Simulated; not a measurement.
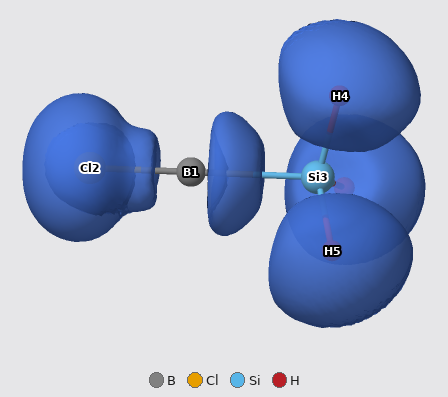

Figure 1: BClH3Si (SMILES [SiH3][B+]Cl) (charge +1). Isosurface of the ELF at 0.8 (blue), seen at a tilt. Only the valence region is drawn (cores and ρ < 0.01 e/Å³ removed).

Geometry: B3LYP/6-31G*.

All numbers below come from isolated molecule in a Gaussian basis; Kohn-Sham density functional theory, functional PBE0.

```
atom    x (Å)    y (Å)    z (Å)
   B   0.0724  -0.8799  -1.8183
  Cl   0.6822  -1.5764  -3.1500
  Si  -0.6910  -0.0054  -0.1481
   H  -1.8199  -0.8913   0.2058
   H   0.4482  -0.0355   0.7930
   H  -1.0755   1.3402  -0.6234
```

### Identify the bonds, lone pairs and shells in this picture.

The surface consists of one region between bonded B–Si atoms (shared pairs), three regions around hydrogen nuclei and one region on Cl in which the atom's valence shell and bonds are merged.

Values along some short contacts:
B–Cl (1.62 Å): the ELF peaks at about 0.90 between the atoms, as expected for a polar covalent bond. Si–B (2.03 Å): the ELF peaks at about 1 between the atoms; localised, covalent bonding.

Cost: the run behind this (6 atoms in its input) took 9.6 s of wall time on one thread of AMD EPYC (Zen 3). Command: `dft run input.yaml --threads 1 --pin off --max-ram 2610MiB --events-out events.jsonl --progress --plain --runs-dir runs`. The host was shared, and the program was a development build.
